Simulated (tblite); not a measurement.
Run report: C5H8BrGa, geometry relaxation (part 1 of 2)

The run: geometry relaxation of C5H8BrGa. Method and program: GFN2-xTB geometry optimisation, gas phase (tblite 0.8.0).

It belongs to a series of runs on one base structure; here: constitutional isomer.

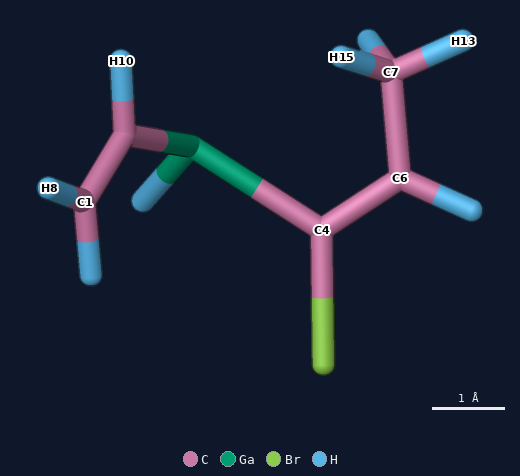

Fig. 1: The input geometry (stick view, seen at a tilt; atoms are numbered from 1 in the order of the input). Sticks mark near contacts.

The input:
```
{"job": {"kind": "relax", "xc": "GFN2-xTB", "basis": "xTB"}, "charge": 0, "multiplicity": 1}
C      3.005800    -0.020700     0.143900
C      2.000300    -0.681100    -0.446600
Ga     0.460800    -0.029800    -1.362000
C     -0.985800     1.215400    -0.320600
Br    -0.793600     3.092200    -0.105800
C     -2.011300     0.536500     0.177700
C     -2.063900    -0.949200    -0.035800
H      3.836600    -0.483100     0.648200
H      2.935400     1.068100     0.095100
H      2.019400    -1.773900    -0.410400
H      0.709600     0.967700    -2.417400
H     -2.814900     1.023600     0.738600
H     -2.882900    -1.410300     0.601300
H     -2.304100    -1.125900    -1.112700
H     -1.115700    -1.421700     0.279000
```

The first line tells a small driver script what to run in tblite; the rest is the geometry in Å.

Run on 1 CPU thread, shared host.

Launch command:
```bash
OMP_NUM_THREADS=1 python <driver script> task.json out
```

The program's output:
```
step      E/eV     max force
  0    -541.89112    2.625
  1    -542.15537    1.983
  2    -542.38678    1.304
  3    -542.49910    1.423
  4    -542.60130    1.446
  5    -542.71016    1.010
  6    -542.75328    0.634
  7    -542.78924    0.545
  8    -542.80498    0.437
  9    -542.81520    0.239
 10    -542.82299    0.211
 11    -542.82873    0.250
 12    -542.83414    0.207
 13    -542.83927    0.249
 14    -542.84411    0.270
 15    -542.85045    0.321
 16    -542.86088    0.456
 17    -542.87547    0.462
 18    -542.89014    0.327
 19    -542.90366    0.387
 20    -542.91960    0.419
 21    -542.93953    0.436
 22    -542.96285    0.448
 23    -542.98701    0.463
 24    -543.01264    0.368
 25    -543.02536    0.377
 26    -543.03346    0.271
 27    -543.03833    0.199
 28    -543.04794    0.139
 29    -543.05090    0.114
 30    -543.05380    0.133
 31    -543.05568    0.138
 32    -543.05809    0.125
 33    -543.06035    0.118
 34    -543.06222    0.102
 35    -543.06353    0.094
 36    -543.06482    0.099
 37    -543.06623    0.095
 38    -543.06745    0.082
 39    -543.06838    0.075
 40    -543.06935    0.083
 41    -543.07082    0.119
 42    -543.07310    0.137
 43    -543.07600    0.147
 44    -543.07890    0.138
 45    -543.08147    0.114
 46    -543.08431    0.167
 47    -543.08863    0.190
 48    -543.09468    0.251
 49    -543.10093    0.259
 50    -543.09333    0.518
 51    -543.11222    0.217
 52    -543.11784    0.195
 53    -543.13165    0.230
 54    -543.13565    0.216
 55    -543.14631    0.289
 56    -543.15280    0.224
 57    -543.16444    0.366
 58    -543.17221    0.216
 59    -543.18002    0.187
 60    -543.18426    0.124
 61    -543.18799    0.111
 62    -543.19267    0.131
 63    -543.19582    0.114
 64    -543.19730    0.124
 65    -543.19807    0.098
 66    -543.19893    0.075
 67    -543.19983    0.081
 68    -543.20079    0.088
 69    -543.20214    0.099
 70    -543.20339    0.077
 71    -543.20457    0.069
 72    -543.20554    0.065
 73    -543.20645    0.073
 74    -543.20734    0.077
 75    -543.20815    0.077
 76    -543.20886    0.071
 77    -543.20951    0.075
 78    -543.21018    0.075
 79    -543.21096    0.086
 80    -543.21190    0.101
 81    -543.21285    0.072
 82    -543.21373    0.070
 83    -543.21429    0.055
 84    -543.21482    0.083
 85    -543.21539    0.076
 86    -543.21603    0.046
 87    -543.21654    0.050
 88    -543.21688    0.049
 89    -543.21715    0.040
 90    -543.21740    0.038
 91    -543.21765    0.045
 92    -543.21787    0.032
 93    -543.21803    0.038
 94    -543.21818    0.043
 95    -543.21841    0.049
 96    -543.21889    0.086
 97    -543.21979    0.118
 98    -543.22110    0.125
 99    -543.22231    0.082
100    -543.22313    0.075
101    -543.22369    0.076
102    -543.22441    0.069
103    -543.22678    0.107
104    -543.22883    0.107
105    -543.23073    0.131
106    -543.23194    0.105
107    -543.23336    0.154
108    -543.23492    0.157
109    -543.23757    0.231
110    -543.24291    0.273
111    -543.24913    0.157
112    -543.23854    0.772
113    -543.25347    0.315
114    -543.25462    0.402
115    -543.25840    0.095
116    -543.26003    0.225
117    -543.26213    0.140
118    -543.26466    0.091
119    -543.26554    0.204
120    -543.26797    0.106
121    -543.26919    0.221
122    -543.27294    0.208
123    -543.27578    0.220
124    -543.27751    0.167
125    -543.27991    0.138
126    -543.28207    0.189
127    -543.28355    0.083
128    -543.28492    0.098
129    -543.28607    0.083
130    -543.28660    0.052
131    -543.28706    0.047
132    -543.28743    0.072
133    -543.28774    0.066
134    -543.28814    0.055
135    -543.28875    0.057
136    -543.28959    0.053
137    -543.29042    0.060
138    -543.29098    0.073
139    -543.29134    0.072
140    -543.29182    0.067
141    -543.29232    0.063
142    -543.29288    0.052
143    -543.29323    0.048
144    -543.29360    0.040
145    -543.29390    0.041
146    -543.29424    0.065
147    -543.29465    0.061
148    -543.29523    0.101
149    -543.29586    0.063
150    -543.29643    0.105
151    -543.29686    0.076
152    -543.29729    0.073
153    -543.29770    0.058
154    -543.29803    0.039
155    -543.29818    0.031
156    -543.29825    0.024
157    -543.29831    0.026
158    -543.29838    0.029
159    -543.29850    0.030
160    -543.29865    0.037
161    -543.29883    0.036
162    -543.29906    0.030
163    -543.29936    0.045
164    -543.29980    0.058
165    -543.30044    0.069
166    -543.30117    0.063
167    -543.30176    0.044
168    -543.30209    0.032
169    -543.30225    0.027
170    -543.30231    0.014
171    -543.30234    0.012
172    -543.30236    0.013
173    -543.30238    0.012
174    -543.30240    0.011
175    -543.30242    0.009
```

Trajectory as extended XYZ (Å, eV, eV/Å), 15 of the 176 frames kept, from step=0 to step=175:
```
15
Properties=species:S:1:pos:R:3:forces:R:3 step=0 energy=-541.89112
C     3.0058   -0.0207    0.1439   -1.0830   0.5460  -0.6270
C     2.0003   -0.6811   -0.4466    1.4030  -1.4150   0.9380
Ga    0.4608   -0.0298   -1.3620   -1.5040   1.9200   0.9700
C    -0.9858    1.2154   -0.3206    0.2930  -1.5220  -0.2210
Br   -0.7936    3.0922   -0.1058    0.0460  -0.0160  -0.0790
C    -2.0113    0.5365    0.1777   -0.2020   0.7280   0.4700
C    -2.0639   -0.9492   -0.0358   -1.1550  -0.4230   0.4340
H     3.8366   -0.4831    0.6482    0.0350  -0.0130   0.0070
H     2.9354    1.0681    0.0951    0.4340  -0.2710   0.2340
H     2.0194   -1.7739   -0.4104    0.3810  -0.2600   0.2430
H     0.7096    0.9677   -2.4174    0.3840   0.6870  -1.7630
H    -2.8149    1.0236    0.7386    0.0610  -0.2570  -0.1280
H    -2.8829   -1.4103    0.6013    0.8600   0.4650  -0.8220
H    -2.3041   -1.1259   -1.1127    0.2280  -0.2370   0.6450
H    -1.1157   -1.4217    0.2790   -0.1810   0.0670  -0.3010
15
Properties=species:S:1:pos:R:3:forces:R:3 step=12 energy=-542.83414
C     2.9794   -0.0397    0.1360   -0.0280   0.0490  -0.0340
C     2.0045   -0.7638   -0.4135    0.0340  -0.0540   0.0140
Ga    0.5831    0.3811   -1.2776    0.0280   0.0110  -0.0480
C    -0.9960    1.1192   -0.2877   -0.0610   0.1550   0.0290
Br   -0.7437    3.0428   -0.1582    0.0350  -0.1970  -0.0520
C    -2.0558    0.5155    0.2220    0.0060   0.0140   0.0280
C    -2.1331   -0.9681    0.0052   -0.1030  -0.1300   0.0300
H     3.8372   -0.4778    0.6305    0.0040   0.0410   0.0320
H     2.9365    1.0444    0.0995    0.1680  -0.0050   0.0760
H     2.0910   -1.8499   -0.3446   -0.1220   0.1180  -0.0730
H     0.7670    1.0290   -2.7011    0.0390   0.0560   0.0120
H    -2.8626    1.0069    0.7562    0.0670   0.0120  -0.0640
H    -2.9104   -1.4395    0.5997   -0.0190   0.0610   0.0440
H    -2.3314   -1.1726   -1.0496   -0.0850  -0.0440  -0.0120
H    -1.1701   -1.4195    0.2556    0.0380  -0.0880   0.0180
15
Properties=species:S:1:pos:R:3:forces:R:3 step=25 energy=-543.02536
C     3.1234    0.0051    0.2071    0.2070   0.0920   0.0370
C     2.0671   -0.4576   -0.4407   -0.2540  -0.0400  -0.2760
Ga    0.7204    0.6743   -1.3994    0.2060  -0.0240  -0.0490
C    -1.0124    0.8559   -0.4658   -0.0610   0.0260  -0.1250
Br   -0.5275    2.7939   -0.3548   -0.0540   0.0540   0.0670
C    -2.0738    0.3897    0.1538   -0.0640  -0.1650   0.0830
C    -2.3315   -1.0920    0.1063    0.0770  -0.0450  -0.0910
H     3.8083   -0.6440    0.7309    0.1130  -0.0050   0.0980
H     3.3457    1.0576    0.2110    0.1630   0.1860   0.1290
H     1.9038   -1.5287   -0.4363   -0.0550  -0.2680   0.0870
H     0.9074    1.3777   -2.7734   -0.0840   0.0220  -0.0410
H    -2.7859    0.9978    0.6967    0.0180   0.0490   0.0330
H    -3.0452   -1.3889    0.8679   -0.0260   0.0140  -0.0280
H    -2.6985   -1.3829   -0.8754   -0.2660   0.0470  -0.0500
H    -1.4057   -1.6499    0.2445    0.0800   0.0570   0.1260
15
Properties=species:S:1:pos:R:3:forces:R:3 step=38 energy=-543.06745
C     3.1867    0.0180    0.2220    0.0050   0.0040  -0.0130
C     2.1187   -0.4080   -0.4468    0.0360  -0.0030   0.0220
Ga    0.7734    0.7183   -1.4360   -0.0350   0.0290   0.0100
C    -1.0225    0.7969   -0.5542    0.0720  -0.0170   0.0230
Br   -0.5527    2.7511   -0.3367    0.0330  -0.0180  -0.0270
C    -2.0607    0.3440    0.1194    0.0350   0.0390  -0.0280
C    -2.3925   -1.1195    0.1061    0.0090   0.0260  -0.0140
H     3.8273   -0.6553    0.7832   -0.0500   0.0470  -0.0440
H     3.4791    1.0593    0.2387    0.0100  -0.0030  -0.0040
H     1.8939   -1.4766   -0.4067    0.0110   0.0050   0.0310
H     0.8705    1.4507   -2.8134    0.0010  -0.0430   0.0380
H    -2.7098    0.9942    0.6937   -0.0410  -0.0270   0.0200
H    -3.0663   -1.3513    0.9246   -0.0190  -0.0500   0.0130
H    -2.8670   -1.4049   -0.8319   -0.0680   0.0390  -0.0040
H    -1.4824   -1.7088    0.2106    0.0020  -0.0290  -0.0230
15
Properties=species:S:1:pos:R:3:forces:R:3 step=50 energy=-543.09333
C     3.3346    0.1293    0.2199   -0.0420   0.0020  -0.0450
C     2.2437   -0.3145   -0.3947   -0.2410  -0.0230   0.1110
Ga    0.8361    0.7067   -1.4133    0.0870  -0.0570   0.0030
C    -0.9305    0.6358   -0.4766    0.0260   0.0470  -0.0420
Br   -0.4452    2.6610   -0.3016    0.0010  -0.2310   0.0800
C    -2.0268    0.2496    0.1370   -0.1090   0.1310  -0.1730
C    -2.5609   -1.1464    0.0521   -0.0320  -0.1310  -0.2830
H     3.9176   -0.5382    0.8370    0.1570   0.0480   0.0990
H     3.6971    1.1444    0.1357    0.0020  -0.0400  -0.0670
H     1.9526   -1.3524   -0.1836    0.0690   0.0890  -0.1160
H     0.7858    1.3236   -2.8435    0.0310  -0.0430   0.0120
H    -2.6709    0.9443    0.6579   -0.0490   0.0740   0.1370
H    -3.0025   -1.4111    1.0216    0.1790  -0.1090  -0.3850
H    -3.3513   -1.1547   -0.7223    0.2460  -0.0880   0.4340
H    -1.7838   -1.8694   -0.2531   -0.3250   0.3290   0.2330
15
Properties=species:S:1:pos:R:3:forces:R:3 step=62 energy=-543.19267
C     3.3806    0.2021    0.1859    0.0590   0.0740  -0.0170
C     2.2746   -0.3714   -0.2798    0.0110   0.0410   0.0170
Ga    0.8080    0.5125   -1.3369    0.0410   0.0020  -0.0030
C    -0.9465    0.6386   -0.3941   -0.1280  -0.0230  -0.0150
Br   -0.2793    2.5461   -0.1162    0.0310  -0.0560   0.0350
C    -2.1026    0.3008    0.1382   -0.0470   0.0350   0.0590
C    -2.6434   -1.0783   -0.0694    0.1010   0.0100  -0.0290
H     4.0808   -0.3246    0.8266   -0.0510   0.0180  -0.0600
H     3.6540    1.2229   -0.0514   -0.0410  -0.0310  -0.0040
H     2.0907   -1.4042    0.0165   -0.0330  -0.0700   0.0310
H     0.7444    1.0495   -2.8017    0.0400   0.0130   0.0430
H    -2.7258    0.9657    0.7276    0.0590   0.0440  -0.0400
H    -2.8194   -1.5687    0.8890    0.0220   0.0430  -0.0650
H    -3.5901   -1.0230   -0.6058    0.0020  -0.0190   0.0220
H    -1.9304   -1.6602   -0.6560   -0.0650  -0.0810   0.0250
15
Properties=species:S:1:pos:R:3:forces:R:3 step=75 energy=-543.20815
C     3.3986    0.2402    0.1617   -0.0160  -0.0230  -0.0280
C     2.2797   -0.3693   -0.2234    0.0540  -0.0270  -0.0240
Ga    0.8263    0.4826   -1.3192    0.0210  -0.0440   0.0600
C    -0.9542    0.5987   -0.4250    0.0100  -0.0250   0.0030
Br   -0.2025    2.4638   -0.0235   -0.0200   0.0120  -0.0170
C    -2.1147    0.2865    0.1092    0.0030   0.0150   0.0000
C    -2.6970   -1.0742   -0.0976   -0.0320  -0.0050  -0.0150
H     4.1345   -0.2514    0.7873   -0.0170   0.0280   0.0030
H     3.6398    1.2543   -0.1302   -0.0200  -0.0170  -0.0170
H     2.1204   -1.3946    0.1202   -0.0020   0.0430   0.0060
H     0.8094    1.0413   -2.7700    0.0370   0.0350  -0.0050
H    -2.7019    0.9703    0.7096   -0.0160   0.0180   0.0430
H    -2.7743   -1.5861    0.8618   -0.0220   0.0040  -0.0220
H    -3.6970   -0.9901   -0.5212    0.0050  -0.0110   0.0100
H    -2.0714   -1.6639   -0.7675    0.0160  -0.0030   0.0050
```

Run time: the GFN2-xTB geometry optimisation behind this (15 atoms in its input) took 2.2 s (wall time) on one thread of Arm Neoverse N1, with a peak memory of 0.18 GiB. The machine was shared, so the time is rough.
